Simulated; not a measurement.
**One crystal, many levels of theory: ZrSe2 (1T monolayer)**

Which level of theory is worth its cost for the gap of ZrSe2 (1T monolayer)?

Program: an electronic-structure code. Level of theory: density functionals, hybrids and G0W0, plane waves, PAW. Results are calculated unless marked as measured.

In doubt: masses and optical values from hybrid runs of this build are listed as unsure (step 6), which bears on the screening that GW takes from such a start.

## (1) The structure

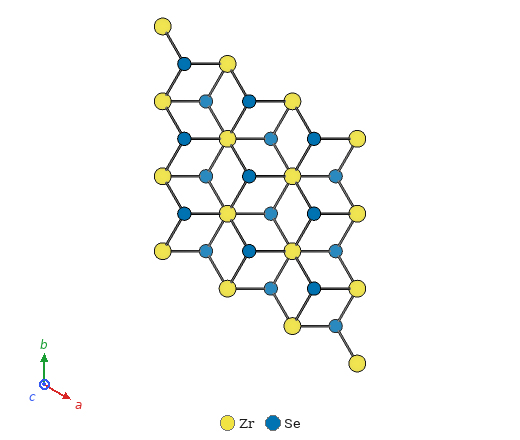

The starting structure, seen from above (zirconium yellow, selenium blue). 3×3×1 cells are drawn. Some periodic images of atoms are drawn too.

The cell holds 3 atoms: 1 Zr and 2 Se. Cell: a = 3.711 Å, b = 3.711 Å, c = 29.500 Å, α = 90.0°, β = 90.0°, γ = 120.0°. Vacuum lies along c.

The structure was relaxed with PBEsol-D3(BJ). The runs that relaxed it are not among those shown. The Coulomb interaction is cut off across the vacuum.

## (2) PBEsol on the 6×6×1 mesh

The cheap functional maps the bands first; the places of the edges decide which points the dearer methods must see.

This step: DFT, PBEsol, plane waves, PAW; PAW set soft_1.

File input.yaml:

```yaml
crystal:
  lattice:
    - [3.7111983336, 0.0, 0.0]
    - [-1.8555991668, 3.2139920354, 0.0]
    - [0.0, 0.0, 29.5]
  atoms:
    - { symbol: Zr, position: [0.0, 0.0, 0.5] }
    - { symbol: Se, position: [0.3333333333, 0.6666666667, 0.55371567] }
    - { symbol: Se, position: [0.6666666667, 0.3333333333, 0.44628433] }
  periodic: [true, true, false]
kpoints:
  mp_grid: { grid: [6, 6, 1] }
  band_path:
    path:
      - [0, 0, 0]
      - [0.5, 0, 0]
      - [0.3333333333333, 0.3333333333333, 0]
      - [0, 0, 0]
    npoints: 10
hamiltonian:
  xc: pbesol
  pseudopotentials: { kind: paw, paw: { folder: soft_1 }, xc_functional: pbe }
scf:
  occupations: { method: fermi_dirac, width: 0.02 }
  n_extra_bands: 5
output:
  eigenvalues: true
  write_density: true
  write_potential: true
  elf: true
  volumetric_format: npy
```

Launch:

```bash
$ dft run input.yaml --threads 8 --pin off --max-ram 17510MiB --backend cpu --events-out ev --progress --plain --runs-dir out
```

Numbers of over 12 decimals in the logs are rounded to 6 here.

What it wrote:

```text
scf.n_extra_bands = 5 over 22 filled bands (N_el = 44.0): the run solves 27 bands
Engine: dft, aarch64-unknown-linux-gnu
Pseudopotentials: kind: paw
Pseudopotential: Zr, paw, valence charge 12, recommended cutoff 420 eV (normal), soft_1/Zr.paw
Pseudopotential: Se, paw, valence charge 16, recommended cutoff 420 eV (normal), soft_1/Se.paw
Functional definition: PBEsol
  exchange = pbesol_x
  correlation = pbesol_c
Crystal: 3 atoms, lattice volume = 351.869 Å³
Basis set: ecut = 420 eV, 6867 PW (Γ)
Bands: 27, of which v1, the nominal top of the filled ones, is band 22 counted from 1 (21 counted from 0)
Symmetry: 12 space group operations
Space group: P-3m1 (ITA 164), of the structure as read, at distance tolerance 7.1e-5 Å
k-points: 7 of 36
Non-local potential: Zr, projectors of the file, l = 0: 3, l = 1: 2, l = 2: 2, l = 3: 1
Non-local potential: Se, projectors of the file, l = 0: 2, l = 1: 2, l = 2: 3, l = 3: 1
PAW form: soft (Blöchl's): semilocal exchange-correlation on the pseudo side does not see the compensation charge
PAW frozen core: Zr, regenerated for the run's functional, and the local potential with it (the file was generated under x = pbe(κ = 0.804, μ = 0.219515), c = pbe(β = 0.066725))
PAW frozen core: Se, regenerated for the run's functional, and the local potential with it (the file was generated under x = pbe(κ = 0.804, μ = 0.219515), c = pbe(β = 0.066725))
PAW one-centre angular grid: Zr, 590 points (default); XC on 64 Gauss nodes
PAW one-centre angular grid: Se, 590 points (default); XC on 64 Gauss nodes
Initial density: superposition of atomic densities (neutral atoms: chi_scale 0, normalization atom)
Initial wavefunctions: pseudopotential atomic-orbital guess
Functional: x = pbesol(κ = 0.804, μ = 0.123457), c = pbesol(β = 0.046)
SCF iter   1: F=—  HF=-14981.542921 eV  |F-HF|=—  |Δ(HF+E_count)|=         —  Δρ=1.72e-2  dr2=1.60e0  ethr=3.10e-3  ⟨swp⟩=14.3  Hψ=1232  notcnv=0
preconditioner: auto → Resta (q_TF=auto, 1.929 Å⁻¹)  ε∞=1.9  [insulator: Δε(μ)=0.795 eV  Ē_g=8.465 eV  σ=0.020 eV  W_gap=1.00  n_scr=18 (ndim 8)  ℏωp=7.9 eV  f_vac=0.760  D(μ)=0.00/eV (n_scr^D=0)  ε∞_Penn≈1.9  vacuum switching on, ρ_ref=5.2e-3 e/Å³]
SCF iter   2: F=—  HF=-14981.059942 eV  |F-HF|=—  |Δ(HF+E_count)|=   4.83e-1  Δρ=6.85e-3  dr2=2.03e-1  ethr=3.10e-3  ⟨swp⟩=3.9  Hψ=409  notcnv=0  defer=6
SCF iter   3: F=—  HF=-14981.038912 eV  |F-HF|=—  |Δ(HF+E_count)|=   2.10e-2  Δρ=3.96e-3  dr2=1.12e-1  ethr=4.62e-4  ⟨swp⟩=3.6  Hψ=377  notcnv=0  defer=6
SCF iter   4: F=—  HF=-14981.023453 eV  |F-HF|=—  |Δ(HF+E_count)|=   1.55e-2  Δρ=1.64e-3  dr2=1.04e-2  ethr=2.54e-4  ⟨swp⟩=3.4  Hψ=292  notcnv=0  defer=6
SCF iter   5: F=—  HF=-14981.023325 eV  |F-HF|=—  |Δ(HF+E_count)|=   1.29e-4  Δρ=3.46e-4  dr2=3.52e-4  ethr=2.36e-5  ⟨swp⟩=3.3  Hψ=347  notcnv=0  defer=6
SCF iter   6: F=—  HF=-14981.023496 eV  |F-HF|=—  |Δ(HF+E_count)|=   1.72e-4  Δρ=1.18e-4  dr2=3.04e-5  ethr=7.99e-7  ⟨swp⟩=3.1  Hψ=394  notcnv=0  defer=6
SCF iter   7: F=—  HF=-14981.023511 eV  |F-HF|=—  |Δ(HF+E_count)|=   1.44e-5  Δρ=2.37e-5  dr2=3.59e-6  ethr=6.90e-8  ⟨swp⟩=2.9  Hψ=310  notcnv=0  defer=6
SCF iter   8: F=—  HF=-14981.023511 eV  |F-HF|=—  |Δ(HF+E_count)|=   1.01e-7  Δρ=9.32e-6  dr2=2.26e-7  ethr=8.16e-9  ⟨swp⟩=2.9  Hψ=273  notcnv=0  defer=6
SCF iter   9: F=-14981.023511 eV  HF=-14981.023511 eV  |F-HF|=1.38e-9  |Δ(HF+E_count)|=   7.23e-8  Δρ=2.16e-6  dr2=7.15e-9  ethr=2.27e-10  ⟨swp⟩=12.7  Hψ=684  notcnv=0
SCF 1 converged in 9 iterations: F = -14981.023511 eV  dr2 = 7.15e-9
[...]
NSCF: frozen V_eff on 31 k-points
WARN: The output density's exchange-correlation potential varies sharply where the density is thin. Do not read a vacuum level from v_tot or v_xc, or from such a field of the output density. On a cell that repeats whose density bears no net charge and no dipole along the vacuum's axis use v_es (v_loc + v_h of the components); under efield.dipole_correction with no amplitude use v_es + v_field, which holds any externa [...]
SCF converged after 9 iterations
Free energy (F): -14981.023511 eV
Harris-Foulkes:  -14981.023511 eV  (|F-HF|=1.38e-9)
Internal energy: -14981.023409 eV  (E = F + TS)
E sigma→0 (E₀):  -14981.023460 eV
Entropy (-TS):   -0.000102 eV (-0.034 meV/atom)
Fermi energy:    -5.341571 eV
--- Per-component energies (eV) ---
  E_band       = -1523.078001
  E_kinetic    = 538.670511
  E_local      = -90038.132825  (includes V_loc(G=0)·N_el)
  E_nonlocal   = -631.264129
  E_hartree    = 44722.434160
  E_xc         = -323.628644
  E_vxc        = -364.011356  (∫ρ·V_xc dr)
  E_paw        = -7081.915537  (= ΣΔE_a)
  E_vpaw       = -473.205454  (= ΣTr[D̂ρ^β])
  E_aug_tail   = -0.000769  (compensation charges beyond the density's cutoff)
  E_ewald      = 37830.631199
  E_core_change = 2.182625  (= ΣΔE_core)
  E_smearing   = -0.000102  (= −TS)
  E_closure    = -0.000000  (closes the sum)
  Σ components = -14981.023511   (vs F -14981.023511, Δ=0.00e0)
--- Band table (eV; the first three rows and the last of 7) ---
  k-point 0: bands = [... 18 lower, -8.0686, -6.8202, -5.4556, -5.4556, -4.4337, -4.4337, -3.9203, -0.9445, ... 1 higher]
  k-point 1: bands = [... 18 lower, -7.9491, -7.2053, -6.3376, -6.1916, -4.5154, -3.6166, -3.3779, -1.8471, ... 1 higher]
  k-point 2: bands = [... 18 lower, -8.4023, -7.9381, -6.7974, -6.5871, -5.0212, -2.9926, -2.7630, -1.1121, ... 1 higher]
  k-point 6: bands = [... 18 lower, -9.1310, -7.7740, -7.7740, -7.6357, -3.5866, -3.0686, -3.0686, -0.9549, ... 1 higher]
```

Elapsed: 2.1 s, on 8 threads of Arm Neoverse V1, shared host; peak memory 0.7 GiB; 14 s of CPU time.

Numbers from this step:

- filled bands: 22
- gap: 0.2362 eV
- valence top at: Γ
- conduction bottom at: M
- least direct gap: 1.022 eV
- cell height: 29.5 Å
- thickness between outer atoms: 3.169 Å
- ionisation potential (top face): 5.456 eV
- electron affinity (top face): 5.219 eV

The gap is indirect, with the least direct gap 0.79 eV higher.

## (3) PBEsol+SOC on the 6×6×1 mesh

The many-body steps leave out spin-orbit coupling, so its effect is taken from a two-component run, with twice the bands.

This step: DFT, PBEsol with spin-orbit coupling, plane waves, PAW; PAW set soft_1.

File input.yaml:

```yaml
crystal:
  lattice:
    - [3.7111983336, 0.0, 0.0]
    - [-1.8555991668, 3.2139920354, 0.0]
    - [0.0, 0.0, 29.5]
  atoms:
    - { symbol: Zr, position: [0.0, 0.0, 0.5] }
    - { symbol: Se, position: [0.3333333333, 0.6666666667, 0.55371567] }
    - { symbol: Se, position: [0.6666666667, 0.3333333333, 0.44628433] }
  periodic: [true, true, false]
kpoints:
  mp_grid: { grid: [6, 6, 1] }
  band_path:
    path: [[0.0, 0.0, 0.0], [0.5, 0.0, 0.0], [0.3333333333, 0.3333333333, 0.0]]
    npoints: 1
hamiltonian:
  xc: pbesol
  pseudopotentials: { kind: paw_fr, paw: { folder: soft_1 }, xc_functional: pbe }
scf:
  occupations: { method: fermi_dirac, width: 0.02 }
  n_extra_bands: 10
magnetization:
  noncollinear: true
  spin_orbit: true
output:
  eigenvalues: true
```

What it wrote:

```text
[...]
non-collinear run that drives no moment, with spin-orbit: no starting moment large enough to seed its density (crystal.atoms[].spin), no starting occupations that ask for one, no magnetisation constraint and no magnetic field, so the semilocal B_xc is pinned to zero
Crystal: 3 atoms, lattice volume = 351.869 Å³
Basis set: ecut = 420 eV, 6867 PW (Γ)
Bands: 54, of which v1, the nominal top of the filled ones, is band 44 counted from 1 (43 counted from 0)
Symmetry: 12 space group operations + 12 with time reversal
[...]
k-points: 7 of 36
Projection manifold: j_resolved (fully-relativistic pseudo-atomic orbitals)
[...]
SCF iter   1: F=—  HF=-14982.699731 eV  |F-HF|=—  |Δ(HF+E_count)|=         —  Δρ=1.72e-2  dr2=1.60e0  dr2_m=0.00e0 (ungated)  ethr=3.10e-3  |M|=0.00e0 ∫|m|=0.00e0 μB  |m|>n=0.0e0 m-floor=0.0e0 τ_xc=0.0e0  β_m=0.30  ⟨swp⟩=14.4  Hψ=1242  notcnv=0
[...]
SCF converged after 9 iterations
Magnetization: |M| = 0.0000 μB,  M = (+0.0000, +0.0000, +0.0000) μB
Absolute magnetization: 0.0000 μB (∫|m|)
  site 0: m = (+0.0000, +0.0000, +0.0000) μB, |m| = 0.0000 μB  (R = 1.10 Å)
  site 1: m = (+0.0000, +0.0000, +0.0000) μB, |m| = 0.0000 μB  (R = 1.10 Å)
  site 2: m = (+0.0000, +0.0000, +0.0000) μB, |m| = 0.0000 μB  (R = 1.10 Å)
Free energy (F): -14982.177622 eV
[...]
Internal energy: -14982.176297 eV  (E = F + TS)
E sigma→0 (E₀):  -14982.176960 eV
Entropy (-TS):   -0.001325 eV (-0.442 meV/atom)
Fermi energy:    -5.267482 eV
[...]
--- Band table (eV; the first three rows and the last of 7) ---
  k-point 0: bands = [... 40 lower, -5.5947, -5.5947, -5.2965, -5.2965, -4.4334, -4.4334, -4.4237, -4.4237, ... 6 higher]
  k-point 1: bands = [... 40 lower, -6.3854, -6.3854, -6.1278, -6.1278, -4.5096, -4.5096, -3.6157, -3.6157, ... 6 higher]
  k-point 2: bands = [... 40 lower, -6.8535, -6.8535, -6.5334, -6.5334, -5.0151, -5.0151, -2.9910, -2.9910, ... 6 higher]
  k-point 6: bands = [... 40 lower, -7.7683, -7.7683, -7.6077, -7.6077, -3.5808, -3.5808, -3.1093, -3.1093, ... 6 higher]
```

It took 7.5 s on 8 threads; peak memory 1.7 GiB; 54 s of CPU time.

Numbers from this step:

* gap: 0.08300 eV
* valence top at: Γ
* conduction bottom at: M
* least direct gap: 0.8632 eV
* cell height: 29.5 Å
* thickness between outer atoms: 3.169 Å
* ionisation potential (top face): 5.297 eV
* electron affinity (top face): 5.214 eV

The gap stands −0.15 eV against PBEsol.

## (4) HSE06 on the 6×6×1 mesh

HSE06 mixes in a quarter of exact exchange at short range. Exchange couples all pairs of k points, which makes a full band path dear, so levels are read on the mesh and at chosen points.

This step: DFT, HSE06, plane waves, PAW; PAW set soft_1.

input.yaml, the sections that differ from step 3:

```yaml
hamiltonian:
  xc: hse06
  pseudopotentials: { kind: paw, paw: { folder: soft_1 } }
scf:
  occupations: { method: fixed }
  n_extra_bands: 5
# crystal, kpoints, output: as in step 3
# magnetization: removed
```

What it wrote:

```text
[...]
davidson cushion auto → on  (no smearing: the cushion is to keep the highest requested band from converging to the state above it; pin scf.eigensolver.cushion to override)
Crystal: 3 atoms, lattice volume = 351.869 Å³
Basis set: ecut = 420 eV, 6867 PW (Γ)
Bands: 27, of which v1, the nominal top of the filled ones, is band 22 counted from 1 (21 counted from 0)
[... 1 set-up line as in the run before ...]
[...]
k-points: 7 of 36
[...]
k-point 0: bands = [... 18 lower, -8.8769, -7.4302, -5.9648, -5.9648, -4.1507, -4.1507, -3.5495, -0.6855, ... 1 higher]
  k-point 1: bands = [... 18 lower, -8.7558, -7.8080, -6.9308, -6.7068, -4.2455, -3.2933, -3.0050, -1.5470, ... 1 higher]
  k-point 2: bands = [... 18 lower, -9.1919, -8.7415, -7.4410, -7.2113, -4.8016, -2.5497, -2.2977, -0.7709, ... 1 higher]
  k-point 6: bands = [... 18 lower, -10.0128, -8.5356, -8.5356, -8.4112, -3.1787, -2.6413, -2.6413, -0.6031, ... 1 higher]
  the weakly bound empty levels are not read free of the cell's end (exact_exchange)
[key lines of the parts left out:]
Free energy (F): -15131.664740 eV
Fermi energy:    -5.964818 eV
```

It took 40 s on 8 threads; peak memory 5 GiB; 4.7 min of CPU time.

This step gave:

```
gap                             : 0.9343 eV
valence top at                  : Γ
conduction bottom at            : M
least direct gap                : 1.814 eV
ionisation potential (top face) : 5.965 eV
electron affinity (top face)    : 5.031 eV
```

The gap stands +0.70 eV against PBEsol.

## (5) G0W0@PBEsol, 6×6×1 mesh, 518 empty bands, screening to 75 eV, PAW set soft_1 files

Now the one-shot GW correction: screening in the RPA, then the self-energy of the levels asked for. This step takes PAW set soft_1 files.

This step: G0W0 on PBEsol, plane waves, PAW; PAW set soft_1.

File input.yaml:

```yaml
crystal:
  lattice:
    - [3.7111983336, 0.0, 0.0]
    - [-1.8555991668, 3.2139920354, 0.0]
    - [0.0, 0.0, 29.5]
  atoms:
    - { symbol: Zr, position: [0.0, 0.0, 0.5] }
    - { symbol: Se, position: [0.3333333333, 0.6666666667, 0.55371567] }
    - { symbol: Se, position: [0.6666666667, 0.3333333333, 0.44628433] }
  periodic: [true, true, false]
kpoints:
  mp_grid: { grid: [6, 6, 1] }
hamiltonian:
  xc: pbesol
  pseudopotentials: { kind: paw, paw: { folder: soft_1 }, xc_functional: pbe }
scf:
  occupations: { method: fixed }
  convergence: { dr2_threshold: 1.0e-10 }
gw:
  n_empty_bands: 518
  ecut_chi: 75.0
  qp_bands: [v2, c2]
  qp_kpoints: band_edges
  screening: { model: contour_deformation }
```

What it wrote:

```text
[...]
Crystal: 3 atoms, lattice volume = 351.869 Å³
Basis set: ecut = 420 eV, 6867 PW (Γ)
Bands: 27, of which v1, the nominal top of the filled ones, is band 22 counted from 1 (21 counted from 0)
[... 1 set-up line as in the run before ...]
[...]
k-points: 7 of 36
[...]
1    24     -3.6166   -11.2210    -4.8447   -16.6315  0.6570    -3.0189    -3.0508  root
[...]
5    21     -7.6796   -17.0745     2.1667   -14.6118  0.6468    -7.9825    -7.9756  root
     5    22     -7.1009   -17.2338     2.2149   -14.6672  0.6548    -7.4633    -7.4525  root
     5    23     -4.2918   -10.4961    -4.4131   -15.4209  0.6686    -3.7553    -3.7800  root
     5    24     -3.1161   -10.5177    -5.4013   -16.5164  0.6481    -2.4840    -2.5185  root
[key lines of the parts left out:]
SCF converged after 11 iterations
Free energy (F): -14981.023496 eV
Fermi energy:    -5.455421 eV
```

Wall time 2.5 min (8 threads); peak memory 5.3 GiB.

This step gave:

```
bands summed                                 : 540
plane waves in the screening matrix          : 539
G0W0 gap on the mesh                         : 1.005 eV
k of the valence top                         : 0, 0, 0
k of the conduction bottom                   : 0, -0.5, 0
starting gap on the mesh                     : 0.2360 eV
least direct G0W0 gap on the computed points : 1.905 eV
```

The gap on the mesh goes from 0.24 eV to 1.00 eV, a correction of +0.77 eV. Between the two edge states, bare exchange in place of the xc potential would open the gap by 6.13 eV, and correlation takes back 5.37 eV.

## (6) G0W0@HSE06, 6×6×1 mesh, 241 empty bands, screening to 45 eV, PAW set soft_1 files

One-shot GW remembers its start. Another functional's orbitals and levels show by how much. Bands and cutoff are not those of the step before, so part of the change comes from them.

This step: G0W0 on HSE06, plane waves, PAW; PAW set soft_1.

input.yaml, the sections that differ from step 5:

```yaml
hamiltonian:
  xc: hse06
  pseudopotentials: { kind: paw, paw: { folder: soft_1 } }
scf:
  occupations: { method: fixed }
gw:
  n_empty_bands: 241
  ecut_chi: 45
  qp_bands: [v2, c2]
  qp_kpoints: band_edges
  screening: { model: contour_deformation }
# crystal, kpoints: as in step 5
```

What it wrote:

```text
[...]
Crystal: 3 atoms, lattice volume = 351.869 Å³
Basis set: ecut = 420 eV, 6867 PW (Γ)
Bands: 27, of which v1, the nominal top of the filled ones, is band 22 counted from 1 (21 counted from 0)
[... 1 set-up line as in the run before ...]
[...]
k-points: 7 of 36
[...]
SCF iter   8: F=-15126.035610 eV  HF=-15126.035611 eV  |F-HF|=1.56e-6  |Δ(HF+E_count)|=   3.63e-6  Δρ=1.78e-5  dr2=1.59e-6  ethr=2.86e-8  ⟨swp⟩=3.1  Hψ=453  notcnv=0  defer=1
[...]
1    23     -4.2455    -9.9463    -4.0475   -14.5739  0.7389    -3.6521    -3.6654  root
     1    24     -3.2933   -10.6767    -4.3663   -15.6398  0.7225    -2.6814    -2.6964  root
[...]
5    21     -8.3976   -17.1627     2.1170   -15.1222  0.7183    -8.3213    -8.3209  root
     5    22     -7.7931   -17.2924     2.1356   -15.2084  0.7284    -7.7416    -7.7415  root
     5    23     -4.0336    -9.9925    -3.9313   -14.4847  0.7357    -3.4599    -3.4727  root
     5    24     -2.7008   -10.1407    -4.6993   -15.3995  0.7161    -2.1270    -2.1412  root
[key lines of the parts left out:]
Free energy (F): -15131.664740 eV
Fermi energy:    -5.964818 eV
```

Wall time 3.1 min (8 threads); peak memory 8.4 GiB.

This step gave:

```
bands summed                                 : 263
plane waves in the screening matrix          : 225
G0W0 gap on the mesh                         : 1.363 eV
k of the valence top                         : 0, 0, 0
k of the conduction bottom                   : 0, -0.5, 0
starting gap on the mesh                     : 0.9343 eV
least direct G0W0 gap on the computed points : 2.291 eV
```

Against the run with 6×6×1 mesh, 518 empty bands, screening to 75 eV, PAW set soft_1 files on PBEsol, the gap moves by +0.36 eV, while the start moved by +0.70 eV.

## (7) The ladder

Times are wall times on 8 threads of Arm Neoverse V1, shared host, good to a factor of about two. G0W0 rows are gaps on the mesh, lowered by the amount that the mesh misses the start's edges, a rough step that assumes the same correction there, and left as they are where G0W0 moved an edge. Each GW time includes its own self-consistent start, and the row with a band path holds that path's cost.

```
      level   mesh  empty bands, cutoff  gap (eV)  least direct gap (eV)     time
     PBEsol  6×6×1                    -      0.24                   1.02    2.1 s
 PBEsol+SOC  6×6×1                    -      0.08                   0.86    7.5 s
      HSE06  6×6×1                    -      0.93                   1.81     40 s
G0W0@PBEsol  6×6×1           518, 75 eV      1.00                      -  2.5 min
 G0W0@HSE06  6×6×1           241, 45 eV      1.36                      -  3.1 min
```

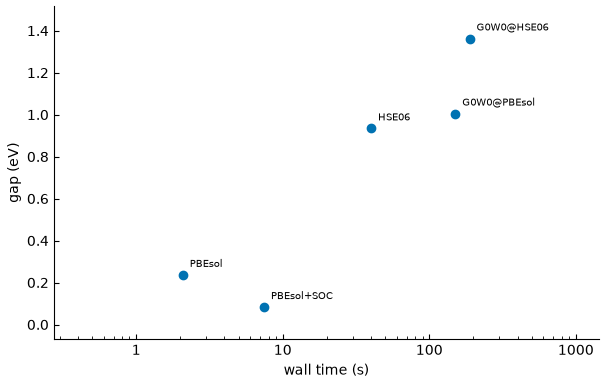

Gap against wall time for each level.

## (8) What came out

```json
{
  "PBEsol": "0.24 eV",
  "PBEsol+SOC": "0.08 eV",
  "HSE06": "0.93 eV",
  "G0W0@PBEsol": "1.00 eV (540 bands)",
  "G0W0@HSE06": "1.36 eV (263 bands)",
  "how G0W0 is read": "gap on the mesh, lowered by the amount that the mesh misses the start's edges, a rough step that assumes the same correction there",
  "known limits": "not at the basis limit; coarse mesh for a sheet; no spin-orbit coupling"
}
```

In words: The lowest rung within 0.25 eV of G0W0@PBEsol is HSE06 (0.93 eV), though that yardstick moves with the start of G0W0. Of the functionals, HSE06 lies nearest G0W0@PBEsol (−0.07 eV), at 0.27 times its time. The G0W0 values span 0.36 eV over their starting points, which themselves span 0.70 eV; the highest and lowest are at different counts of bands, so the spread is not like for like. Spin-orbit coupling changes the PBEsol gap by −0.15 eV; only rows marked SOC hold it. The G0W0 rows differ in bands and cutoff, so their differences hold a basis part of either sign. Bands and cutoff are finite, so the gap is not at the basis limit. The miss can reach some tenths of an eV and take either sign; the mesh is an error of its own. The mesh in the plane is coarse for a sheet; gap and any exciton binding can still move on denser ones.

[Paths, hosts, dates, memory and timing lines, banners, echoed tables and standing remarks are left out of the program output.]

[Logs are printed without paths, hosts, clocks, repeated set-up lines and the standing remarks that a program may print on its own settings, such as how far it seeks lower states.]

[Runs of the session that timed out or met a known fault of the program may be left out.]

[Cells called generated may have been cut or substituted from an entry of the Crystallography Open Database or the Materials Project.]

[Hosts, paths, dates, database ids (printed as entryN), source tags and the programs' standing remarks are cut or masked in the printed files.]
